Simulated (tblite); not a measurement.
# GFN1-xTB run of CH4BFO2 (SMILES OB(O)CF)

Aim: the vertical singlet–triplet gap of CH4BFO2 at GFN1-xTB, from 2 runs. 

The results are computed with tblite 0.8.0.

32 further runs of the same task are left out: 32 set aside as unsound or not needed.

**1. Starting point**

CH4BFO2: 9 atoms, total charge 0, spin state singlet. SMILES: `OB(O)CF`. Geometry: relaxed at GFN2-xTB. This is one conformer, not always the lowest.

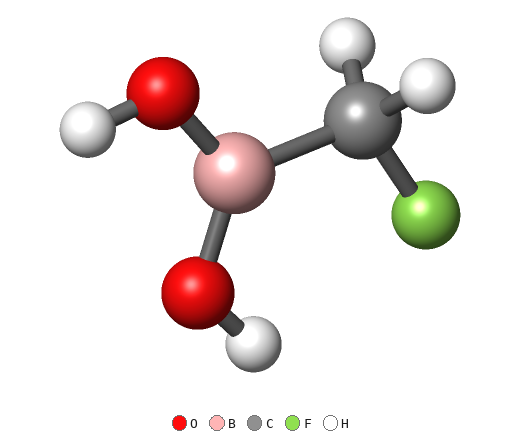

The structure, seen from a chosen angle (oxygen red, boron pink, carbon grey, fluorine green, hydrogen white).

**2. Energy and gradient at GFN1-xTB**

Input file run.py:

```python
import json
import numpy as np
from ase import Atoms
from tblite.ase import TBLite
from ase.units import kJ, mol as mol_
from ase.units import Debye

molecule = Atoms(
    symbols=["O", "B", "O", "C", "F", "H", "H", "H", "H"],
    positions=[
        [0.435380, 1.165330, -1.004580],
        [0.464810, 0.043050, -0.254830],
        [1.555390, -0.742130, -0.250460],
        [-0.786320, -0.403390, 0.655450],
        [-1.819420, 0.523490, 0.553610],
        [-0.374570, 1.674490, -0.955040],
        [2.267660, -0.429440, -0.810670],
        [-1.207480, -1.364640, 0.349370],
        [-0.535450, -0.466760, 1.717150],
    ],
)
start = molecule.get_positions()

molecule.calc = TBLite(method="GFN1-xTB", charge=0, accuracy=0.1, spin_polarization=1.0)
print(f"E: {molecule.get_potential_energy() / (kJ / mol_):.6f} kJ/mol")
print(f"Dipole: {np.linalg.norm(molecule.get_dipole_moment()) / Debye:.4f} D")
for a, q in zip(molecule, molecule.get_charges()):
    print(f"{a.symbol}{a.index + 1} {q:+.4f}")
print("Forces (eV/angstrom):")
for a, F in zip(molecule, molecule.get_forces()):
    print(f"{a.symbol:<2} {F[0]:11.6f} {F[1]:11.6f} {F[2]:11.6f}")
json.dump(dict(energy=molecule.get_potential_energy(), forces=molecule.get_forces().tolist(), dipole=molecule.get_dipole_moment().tolist(), charges=molecule.get_charges().tolist(),
               symbols=molecule.get_chemical_symbols(), start=start.tolist(), final=molecule.positions.tolist()), open("results.json", "w"))
```

On the command line:

```console
$ python run.py
```

What it wrote:

```text
------------------------------------------------------------
  cycle        total energy    energy error   density error
------------------------------------------------------------
      1     -20.13372221298  -2.0263991E+01   4.5965525E-01
      2     -20.31410639443  -1.8038418E-01   2.3939550E-01
      3     -20.32084738468  -6.7409902E-03   8.3290572E-02
      4     -20.32191950167  -1.0721170E-03   3.3495964E-02
      5     -20.32575470105  -3.8351994E-03   5.8697455E-03
      6     -20.32583898428  -8.4283231E-05   2.8443216E-03
      7     -20.32586427429  -2.5290004E-05   1.0067949E-03
      8     -20.32586778474  -3.5104525E-06   1.2691824E-04
      9     -20.32586783855  -5.3805682E-08   1.2304877E-05
     10     -20.32586783818   3.6329695E-10   1.5069120E-05
     11     -20.32586783892  -7.4008355E-10   7.4040460E-07
------------------------------------------------------------

 total:                                   0.013 sec
E: -53365.558668 kJ/mol
Dipole: 1.1005 D
O1 -0.5730
B2 +0.5525
O3 -0.5695
C4 +0.1018
F5 -0.3124
H6 +0.3642
H7 +0.3653
H8 +0.0355
H9 +0.0357
Forces (eV/angstrom):
O     0.081476    0.438465   -0.336741
B    -0.867411   -0.240645    0.587702
O     0.406176   -0.396861    0.068499
C     0.095474    0.260871   -0.230451
F     0.275589   -0.081713   -0.083273
H    -0.155265    0.059621    0.035889
H     0.102818    0.026663   -0.066885
H     0.002330   -0.071652   -0.047867
H     0.058813    0.005251    0.073127
```

It took 0.45 s on 1 thread of Intel Xeon at 2.50GHz (Skylake/Cascade Lake), shared host.

**3. The triplet**

Input file xtb_job.py:

```python
"""GFN1-xTB energy and gradient"""
import json
import numpy as np
from tblite.interface import Calculator

symbols = ["O", "B", "O", "C", "F", "H", "H", "H", "H"]
numbers = np.array([8, 5, 8, 6, 9, 1, 1, 1, 1])
positions = np.array([
    [0.435380, 1.165330, -1.004580],
    [0.464810, 0.043050, -0.254830],
    [1.555390, -0.742130, -0.250460],
    [-0.786320, -0.403390, 0.655450],
    [-1.819420, 0.523490, 0.553610],
    [-0.374570, 1.674490, -0.955040],
    [2.267660, -0.429440, -0.810670],
    [-1.207480, -1.364640, 0.349370],
    [-0.535450, -0.466760, 1.717150],
]) / 0.5291772  # angstrom to bohr

xtb = Calculator("GFN1-xTB", numbers, positions, charge=0, uhf=2)
xtb.set("accuracy", 0.1)
xtb.add("spin-polarization", 1.0)
res = xtb.singlepoint()

print(f"total energy: {res.get('energy') * 2625.4996:.8f} kJ/mol")
eps = np.atleast_2d(res.get("orbital-energies")) * 27.211386
occ = np.atleast_2d(res.get("orbital-occupations"))
filled = occ.sum(axis=0) if eps.shape[0] == 1 else occ[0]
homo = np.nonzero(filled > 0.5)[0].max()
print(f"HOMO {eps[0, homo]:.4f} eV")
if homo + 1 < eps.shape[1]:
    print(f"LUMO {eps[0, homo + 1]:.4f} eV, gap {eps[0, homo + 1] - eps[0, homo]:.4f} eV")
mu = res.get("dipole") * 2.541746
print(f"dipole: {np.linalg.norm(mu):.4f} D, components " + " ".join(f"{c:.4f}" for c in mu))
q = res.get("charges")
g = res.get("gradient")
print("atom     charge      dE/dx        dE/dy        dE/dz   (Eh/bohr)")
for i, s in enumerate(symbols):
    print(f"{s:<2}{i + 1:<3} {q[i]:9.4f} {g[i, 0]:12.7f} {g[i, 1]:12.7f} {g[i, 2]:12.7f}")
print(f"gradient norm {np.linalg.norm(g):.6f} Eh/bohr")
out = {k: np.asarray(res.get(k)).tolist() for k in ("energy", "gradient", "charges", "dipole", "orbital-energies", "orbital-occupations")}
out.update(symbols=symbols, positions=(positions * 0.529177210903).tolist())
json.dump(out, open("results.json", "w"))
```

On the command line:

```console
$ python xtb_job.py
```

What it wrote:

```text
------------------------------------------------------------
  cycle        total energy    energy error   density error
------------------------------------------------------------
      1     -19.81384624835  -1.9944115E+01   5.1671615E-01
      2     -19.98385815033  -1.7001190E-01   2.4320099E-01
      3     -19.99829985834  -1.4441708E-02   1.8477920E-01
      4     -20.02072717457  -2.2427316E-02   9.9208844E-02
      5     -20.00339971610   1.7327458E-02   8.4019957E-02
      6     -20.02531356504  -2.1913849E-02   4.9093360E-02
      7     -20.02658931543  -1.2757504E-03   3.9562758E-02
      8     -20.02755313731  -9.6382188E-04   3.0361006E-02
      9     -20.02812012139  -5.6698408E-04   2.4791637E-02
     10     -20.02563222194   2.4878995E-03   3.7140671E-02
     11     -20.02907123308  -3.4390111E-03   1.1486828E-02
     12     -20.02932753439  -2.5630131E-04   5.4794754E-03
     13     -20.02940033425  -7.2799856E-05   1.4824134E-03
     14     -20.02939801898   2.3152667E-06   1.7110205E-03
     15     -20.02940537237  -7.3533947E-06   3.2599942E-04
     16     -20.02940526706   1.0531806E-07   3.7032363E-04
     17     -20.02940559969  -3.3263842E-07   8.5670315E-05
     18     -20.02940561917  -1.9474953E-08   1.0368379E-05
     19     -20.02940561134   7.8309412E-09   5.7448760E-05
     20     -20.02940561498  -3.6430130E-09   4.1248801E-05
     21     -20.02940561846  -3.4771723E-09   1.7906337E-05
     22     -20.02940561925  -7.9652551E-10   1.8532570E-06
------------------------------------------------------------

 total:                                   0.023 sec
total energy: -52587.19644159 kJ/mol
HOMO -4.1879 eV
LUMO -4.0537 eV, gap 0.1343 eV
dipole: 1.7415 D, components -1.5948 0.5142 0.4745
atom     charge      dE/dx        dE/dy        dE/dz   (Eh/bohr)
O 1     -0.5440    0.0243579   -0.0744639    0.0389462
B 2      0.3440    0.0266018    0.0081559   -0.0164609
O 3     -0.6064   -0.0708874    0.0662950   -0.0120743
C 4      0.2787    0.0547582   -0.0103786   -0.0184914
F 5     -0.2263   -0.0269191    0.0187198    0.0008712
H 6      0.3515   -0.0015629   -0.0042705    0.0034903
H 7      0.3639    0.0034160   -0.0012727   -0.0010466
H 8      0.0143   -0.0016950    0.0012488    0.0081513
H 9      0.0242   -0.0080694   -0.0040338   -0.0033857
gradient norm 0.151660 Eh/bohr
```

Wall time 0.33 s (1 thread of Intel Xeon at 2.50GHz (Skylake/Cascade Lake), shared host).

**4. Results**

Level: GFN1-xTB.

```
                                        quantity         value
                           singlet: total energy  -20.32587 Eh
                          singlet: dipole moment        1.10 D
               singlet: largest force on an atom    1.075 eV/Å
                           triplet: total energy  -20.02941 Eh
                          triplet: dipole moment        1.74 D
  triplet: HOMO energy (as the program lists it)      -4.19 eV
  triplet: LUMO energy (as the program lists it)      -4.05 eV
               triplet: largest force on an atom    5.029 eV/Å
vertical energy of the triplet above the singlet      8.067 eV
```

What this shows: At this shape the triplet lies 8.07 eV (778 kJ/mol) above the singlet. The largest force (singlet) is 1.08 eV/Å: the shape isn't a stationary point for this species at this level. Mulliken charges (singlet) run from -0.57 on O1 to +0.55 on B2.
